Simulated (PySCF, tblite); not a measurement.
# C4H8OS2: a rotation path, then NMR shifts on frames, part 2 of 2

tblite 0.8.0 and PySCF 2.14.0. Atoms count from 0. The steps go on from the part before.

## 5. Nuclear shieldings: image 4, PBE0/pcSseg-1

The job: settings as JSON, then the geometry in Å.

```
{"job": {"kind": "nmr", "xc": "PBE0", "basis": "pcSseg-1", "pop": false}, "charge": 0, "multiplicity": 1}
C      2.003900    -0.175400     0.533100
S      1.335500    -0.184200    -1.189300
O      1.560900    -1.539000    -1.686300
C     -0.471300    -0.121900    -0.808900
C     -1.130000    -0.814000     0.341300
C     -1.077700     0.681500     0.293800
S     -2.613300     1.586000    -0.005700
H      3.082300    -0.246600     0.434300
H      1.739100     0.754300     1.021400
H      1.639400    -1.036100     1.081100
H     -0.997700    -0.143300    -1.755300
H     -0.526500    -1.320400     1.079100
H     -2.074000    -1.304200     0.154900
H     -0.445000     1.200800     1.000000
H     -2.030000     2.670600    -0.515300
```

Method: GIAO PBE0/pcSseg-1 NMR shielding, non-relativistic, gas phase.

The program printed:

```text
coarse grid: 13640 points
cycle   1  E = -1027.9292948632  dE =  1.239e+00  |g| = 8.929e-01  |ddm| = 3.728e+00
cycle   2  E = -1027.1294066147  dE =  7.999e-01  |g| = 2.138e+00  |ddm| = 4.253e+00
cycle   3  E = -1028.0759902222  dE = -9.466e-01  |g| = 2.223e-01  |ddm| = 3.666e+00
cycle   4  E = -1028.0852832867  dE = -9.293e-03  |g| = 1.206e-01  |ddm| = 3.776e-01
cycle   5  E = -1028.0887529002  dE = -3.470e-03  |g| = 2.133e-02  |ddm| = 1.463e-01
cycle   6  E = -1028.0888608680  dE = -1.080e-04  |g| = 7.018e-03  |ddm| = 3.352e-02
cycle   7  E = -1028.0888717488  dE = -1.088e-05  |g| = 2.012e-03  |ddm| = 9.297e-03
cycle   8  E = -1028.0888727657  dE = -1.017e-06  |g| = 4.431e-04  |ddm| = 2.803e-03
final grid: 122512 points
cycle   9  E = -1028.1460307916  dE = -2.690e-05  |g| = 1.179e-02  |ddm| = 3.299e-02
cycle  10  E = -1028.1459715065  dE =  5.929e-05  |g| = 2.006e-02  |ddm| = 3.352e-02
cycle  11  E = -1028.1460607642  dE = -8.926e-05  |g| = 2.852e-03  |ddm| = 2.484e-02
cycle  12  E = -1028.1460623066  dE = -1.542e-06  |g| = 3.649e-04  |ddm| = 2.902e-03
cycle  13  E = -1028.1460623392  dE = -3.260e-08  |g| = 1.084e-04  |ddm| = 6.460e-04
cycle  14  E = -1028.1460623417  dE = -2.478e-09  |g| = 4.226e-05  |ddm| = 1.433e-04
cycle  15  E = -1028.1460623422  dE = -4.602e-10  |g| = 7.358e-06  |ddm| = 5.058e-05
converged SCF energy = -1028.1460623422

GIAO shielding tensors (ppm)
atom      isotropic    diamagn.    paramagn.     s11        s22        s33       span
  0 C      149.117     255.778    -106.660    116.413    141.998    188.941     72.527
  1 S      180.388    1051.821    -871.433      7.773     85.046    448.345    440.573
  2 O      280.244     395.237    -114.994     69.198    292.888    478.645    409.447
  3 C      134.127     256.457    -122.330     76.971    129.701    195.709    118.738
  4 C      176.750     251.717     -74.967    145.131    178.987    206.132     61.001
  5 C      168.660     253.312     -84.652    136.839    156.999    212.141     75.302
  6 S      549.940    1054.275    -504.335    365.251    485.978    798.592    433.342
  7 H       29.239      29.000       0.238     26.086     26.637     34.993      8.907
  8 H       30.662      32.099      -1.437     25.253     30.792     35.942     10.690
  9 H       29.767      32.076      -2.309     25.512     30.424     33.365      7.853
 10 H       29.378      32.504      -3.127     23.811     29.141     35.181     11.370
 11 H       30.044      32.141      -2.097     24.263     27.748     38.121     13.859
 12 H       30.594      30.979      -0.385     24.528     27.374     39.880     15.352
 13 H       29.854      32.760      -2.906     20.757     30.620     38.184     17.427
 14 H       29.251      29.104       0.147     21.500     27.560     38.694     17.194
```

Wall time 22 s (1 thread of Intel Xeon 6975P-C, shared host); peak memory 0.82 GiB.

This run: δ C3 52.8, C0 37.8, C5 18.3, C4 10.2, H7 2.48, H14 2.47 ppm.

## 6. Shielding tensors: image 6, PBE0/pcSseg-1

The job: settings as JSON, then the geometry in Å.

```
{"job": {"kind": "nmr", "xc": "PBE0", "basis": "pcSseg-1", "pop": false}, "charge": 0, "multiplicity": 1}
C      2.069100    -0.749500     0.502600
S      1.379500     0.329200    -0.833000
O      1.715000    -0.333700    -2.089600
C     -0.409700    -0.058700    -0.587300
C     -1.018700    -0.465500     0.717000
C     -1.238800     0.915100     0.189700
S     -2.889900     1.370700    -0.377000
H      3.143900    -0.765900     0.355200
H      1.837700    -0.306900     1.464500
H      1.671500    -1.754200     0.417900
H     -0.811100    -0.473600    -1.502600
H     -0.393600    -0.583900     1.587800
H     -1.844700    -1.161000     0.682500
H     -0.732600     1.737200     0.680100
H     -2.481900     2.308700    -1.229900
```

With the program's defaults for keys left out, this is: GIAO PBE0/pcSseg-1 NMR shielding, non-relativistic, gas phase.

The program printed:

```text
coarse grid: 13640 points
cycle   1  E = -1027.9291818153  dE =  1.237e+00  |g| = 8.885e-01  |ddm| = 3.714e+00
cycle   2  E = -1027.1560090108  dE =  7.732e-01  |g| = 2.111e+00  |ddm| = 4.348e+00
cycle   3  E = -1028.0737928942  dE = -9.178e-01  |g| = 2.247e-01  |ddm| = 3.735e+00
cycle   4  E = -1028.0834590442  dE = -9.666e-03  |g| = 1.179e-01  |ddm| = 3.774e-01
cycle   5  E = -1028.0868096328  dE = -3.351e-03  |g| = 1.869e-02  |ddm| = 1.372e-01
cycle   6  E = -1028.0868942939  dE = -8.466e-05  |g| = 5.654e-03  |ddm| = 2.914e-02
cycle   7  E = -1028.0869007936  dE = -6.500e-06  |g| = 1.984e-03  |ddm| = 8.310e-03
final grid: 122512 points
cycle   8  E = -1028.1445136358  dE = -3.173e-05  |g| = 1.251e-02  |ddm| = 3.494e-02
cycle   9  E = -1028.1444505900  dE =  6.305e-05  |g| = 2.111e-02  |ddm| = 3.496e-02
cycle  10  E = -1028.1445468211  dE = -9.623e-05  |g| = 3.160e-03  |ddm| = 2.607e-02
cycle  11  E = -1028.1445487487  dE = -1.928e-06  |g| = 3.212e-04  |ddm| = 3.300e-03
cycle  12  E = -1028.1445487752  dE = -2.654e-08  |g| = 9.007e-05  |ddm| = 5.714e-04
cycle  13  E = -1028.1445487771  dE = -1.882e-09  |g| = 2.880e-05  |ddm| = 1.303e-04
cycle  14  E = -1028.1445487773  dE = -2.062e-10  |g| = 8.256e-06  |ddm| = 3.761e-05
converged SCF energy = -1028.1445487773

GIAO shielding tensors (ppm)
atom      isotropic    diamagn.    paramagn.     s11        s22        s33       span
  0 C      141.705     254.391    -112.686    112.198    131.272    181.644     69.446
  1 S      163.676    1052.508    -888.832    -14.074     79.588    425.513    439.587
  2 O      264.121     395.645    -131.524     36.518    270.435    485.411    448.893
  3 C      132.603     255.167    -122.564     78.907    114.799    204.104    125.197
  4 C      171.630     251.547     -79.917    141.544    169.262    204.083     62.539
  5 C      169.469     254.344     -84.875    138.271    158.141    211.994     73.723
  6 S      555.428    1054.074    -498.646    375.215    492.846    798.222    423.007
  7 H       29.288      28.917       0.371     26.166     26.860     34.838      8.672
  8 H       30.317      31.615      -1.297     25.804     30.008     35.140      9.335
  9 H       29.069      31.373      -2.304     25.370     28.889     32.948      7.577
 10 H       29.828      33.041      -3.213     24.667     29.252     35.564     10.897
 11 H       30.819      32.201      -1.382     25.542     28.068     38.847     13.304
 12 H       30.490      30.793      -0.303     24.904     27.428     39.138     14.234
 13 H       29.811      31.841      -2.030     21.543     29.596     38.292     16.749
 14 H       29.042      28.997       0.045     21.302     27.378     38.446     17.144
```

Wall time 24 s (1 thread of Intel Xeon 6975P-C, shared host); peak memory 0.82 GiB.

This run: δ C3 54.3, C0 45.2, C5 17.5, C4 15.3, H14 2.67, H9 2.65 ppm.

## 7. Nuclear shieldings: image 8, PBE0/pcSseg-1

The job: settings as JSON, then the geometry in Å.

```
{"job": {"kind": "nmr", "xc": "PBE0", "basis": "pcSseg-1", "pop": false}, "charge": 0, "multiplicity": 1}
C      2.064400    -1.175800     0.153100
S      1.442800     0.522100    -0.226300
O      1.782500     0.768000    -1.625300
C     -0.319700     0.008100    -0.222100
C     -1.025800    -0.038800     1.093900
C     -1.326100     1.059400     0.124700
S     -2.927100     1.042900    -0.705700
H      3.147500    -1.130000     0.198400
H      1.661300    -1.485900     1.109800
H      1.758800    -1.850800    -0.638300
H     -0.561900    -0.708500    -0.995300
H     -0.467200     0.213600     1.983300
H     -1.774500    -0.802200     1.245000
H     -0.979700     2.060100     0.346100
H     -2.479800     1.525800    -1.863100
```

Level: GIAO PBE0/pcSseg-1 NMR shielding, non-relativistic, gas phase.

The program printed:

```text
coarse grid: 13640 points
cycle   1  E = -1027.9400035473  dE =  1.242e+00  |g| = 8.819e-01  |ddm| = 3.718e+00
cycle   2  E = -1027.2289300606  dE =  7.111e-01  |g| = 2.043e+00  |ddm| = 4.024e+00
cycle   3  E = -1028.0818648993  dE = -8.529e-01  |g| = 2.245e-01  |ddm| = 3.429e+00
cycle   4  E = -1028.0919064249  dE = -1.004e-02  |g| = 1.096e-01  |ddm| = 3.530e-01
cycle   5  E = -1028.0947861102  dE = -2.880e-03  |g| = 1.710e-02  |ddm| = 1.256e-01
cycle   6  E = -1028.0948572027  dE = -7.109e-05  |g| = 5.112e-03  |ddm| = 2.803e-02
cycle   7  E = -1028.0948624605  dE = -5.258e-06  |g| = 1.807e-03  |ddm| = 7.239e-03
final grid: 122512 points
cycle   8  E = -1028.1515839071  dE = -1.874e-05  |g| = 1.238e-02  |ddm| = 3.235e-02
cycle   9  E = -1028.1515215909  dE =  6.232e-05  |g| = 2.097e-02  |ddm| = 3.441e-02
cycle  10  E = -1028.1516165741  dE = -9.498e-05  |g| = 3.172e-03  |ddm| = 2.505e-02
cycle  11  E = -1028.1516185122  dE = -1.938e-06  |g| = 2.511e-04  |ddm| = 3.027e-03
cycle  12  E = -1028.1516185284  dE = -1.618e-08  |g| = 8.751e-05  |ddm| = 4.716e-04
cycle  13  E = -1028.1516185301  dE = -1.719e-09  |g| = 3.159e-05  |ddm| = 1.260e-04
cycle  14  E = -1028.1516185304  dE = -2.424e-10  |g| = 8.933e-06  |ddm| = 4.002e-05
converged SCF energy = -1028.1516185304

GIAO shielding tensors (ppm)
atom      isotropic    diamagn.    paramagn.     s11        s22        s33       span
  0 C      140.556     254.501    -113.945    109.480    127.363    184.823     75.343
  1 S      158.657    1052.869    -894.212    -42.845     88.202    430.615    473.460
  2 O      265.407     396.082    -130.675     50.168    291.403    454.651    404.483
  3 C      132.395     254.595    -122.199     92.159    105.439    199.588    107.429
  4 C      176.261     252.834     -76.572    147.334    176.233    205.217     57.883
  5 C      166.960     254.825     -87.866    133.592    156.164    211.123     77.531
  6 S      548.533    1054.590    -506.057    362.923    482.369    800.307    437.384
  7 H       29.107      28.946       0.161     25.959     26.532     34.830      8.871
  8 H       29.787      31.584      -1.797     25.167     29.356     34.839      9.672
  9 H       28.968      31.162      -2.194     25.881     28.310     32.712      6.830
 10 H       29.643      33.375      -3.731     24.690     30.054     34.186      9.496
 11 H       31.209      31.522      -0.313     26.014     27.653     39.959     13.945
 12 H       30.835      31.200      -0.365     25.387     27.685     39.434     14.047
 13 H       29.240      31.726      -2.486     21.149     28.608     37.963     16.815
 14 H       28.925      29.513      -0.588     21.048     27.479     38.248     17.200
```

It took 23 s on 1 thread of Intel Xeon 6975P-C, shared host; peak memory 0.82 GiB.

In short: δ C3 54.5, C0 46.4, C5 20.0, C4 10.7, H14 2.79, H9 2.75 ppm.

## 8. Comparing the runs: NMR shifts

Shifts (ppm) of some atoms, chosen among heavy atoms and hydrogens apart, with basis size and wall time:

```
  frame    C0    C5    H9   H11   S1   S6    O2  functions  time
image 0  46.0  11.7  2.30  1.30  306  -64  28.2        173  23 s
image 2  45.4  19.2  1.81  1.83  293  -44  57.0        173  21 s
image 4  37.8  18.3  1.95  1.67  323  -46  55.8        173  22 s
image 6  45.2  17.5  2.65  0.90  340  -52  72.0        173  24 s
image 8  46.4  20.0  2.75  0.51  345  -45  70.7        173  23 s
```

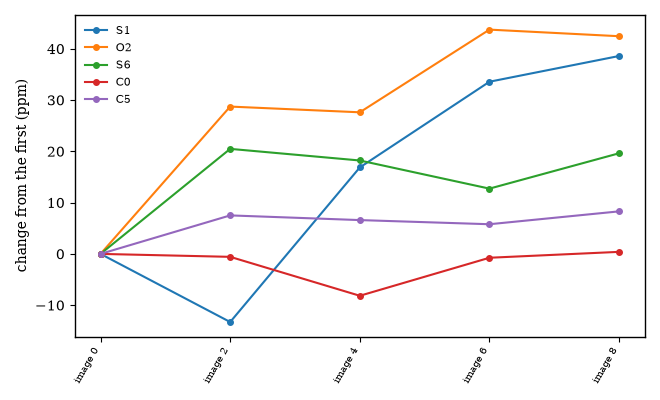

How five of the tabulated atoms move from run to run.

## 9. Results

The summary covers parts 1 to 2.

| quantity | value |
| --- | --- |
| barrier | 0.195 eV (4.5 kcal/mol) at image 4 |
| end to end (GFN2-xTB) | 0.049 eV |
| ¹³C shifts against TMS (PBE0/pcSseg-1, image 0) | 48.3, 46.0, 11.7, 11.2 ppm |
| ¹H shifts against TMS (PBE0/pcSseg-1, image 0) | 2.69, 2.64, 2.30, 2.20, 1.86, 1.49, 1.30, 0.99 ppm |
| ³³S shifts against CS2 (PBE0/pcSseg-1, image 0) | 306, -64 ppm |
| ¹⁷O shifts against H2O (PBE0/pcSseg-1, image 0) | 28.2 ppm |
| range of the shift of S1 | 293 to 345 ppm |

What this shows: Along the band the dihedral turns by 233°, and the top (dihedral 39°) lies 4.5 kcal/mol above the start (GFN2-xTB, rough), so at room temperature this motion is fast. Ends this close can change order at a higher level. The top was not checked by a frequency run. Shifts at one fixed geometry are not the observed spectrum, which averages over the motion. In ppm, S1 moves most: its shift spreads over 52 ppm, from 293 (image 2) to 345 (image 8).
